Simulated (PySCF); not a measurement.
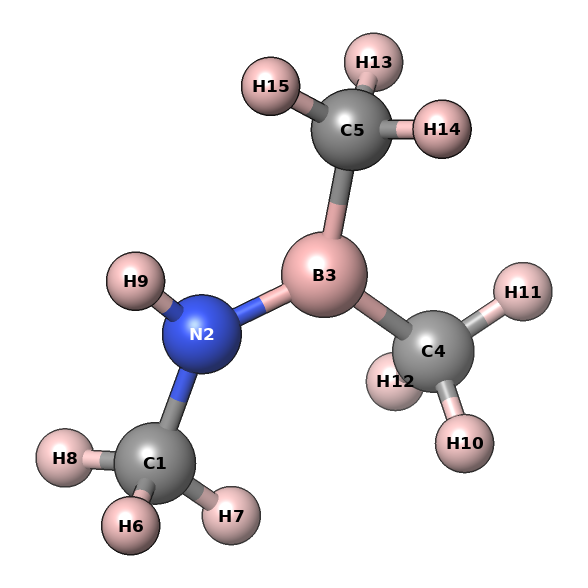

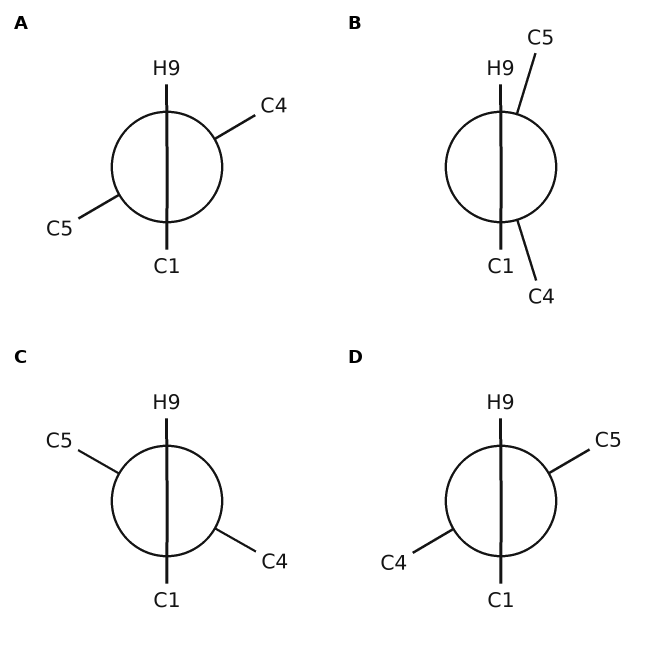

Atoms fade into the background with distance from the viewer. Bonds that would overlap in a projection are set slightly apart. The computed structure is the end point of a PBE0-D3(BJ)/def2-SVP optimisation. No frequency run is at hand to confirm it as a minimum.

### Which Newman projection shows the view along N2–B3, with N2 in front?

B. The torsion angle C1–N2–B3–C4 is 0°, synperiplanar (eclipsed).

The PBE0-D3(BJ)/def2-SVP geometry optimisation behind this (15 atoms in its input) took 43 s on one thread of Arm Neoverse V2, with a peak memory of 0.5 GiB. The host was shared, so the time is rough.
